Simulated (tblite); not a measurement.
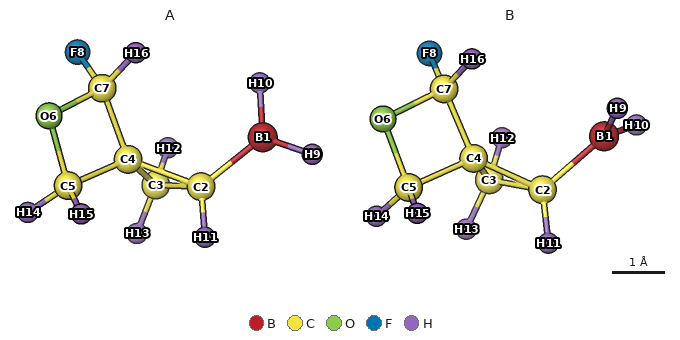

Two geometries of C5H8BFO, drawn at one scale. One is the start of a relaxation, the other its converged end. The picture is a ball-and-stick view, seen at a tilt.

All numbers below come from tblite 0.8.0, GFN2-xTB geometry optimisation, gas phase. 

**Which of the two is the end point?**

Structure A is the relaxed one. The energy falls by 69.6 kJ/mol in 94 geometry steps. The largest move after the best rigid fit is that of H10, 1.24 Å. Largest moves by element: H 1.24 Å, C 0.26 Å, F 0.23 Å, O 0.19 Å, B 0.14 Å. Some distances before and after: C3–C4 1.539 → 1.474 Å, B1–C2 1.587 → 1.541 Å, C3–H12 1.111 → 1.079 Å, C2–H11 1.117 → 1.086 Å. Bond angles that change, for instance: C3–C4–C5 114.9° → 129.7°, C3–C4–C7 117.6° → 129.1°, C2–C4–C7 138.1° → 129.4°. Among other motions, torsion angles change about B1–C2 by about 80°.

Cost: the GFN2-xTB geometry optimisation behind this (16 atoms in its input) took 0.86 s on one thread of Arm Neoverse N1, with a peak memory of 0.18 GiB. The host was shared with other jobs.
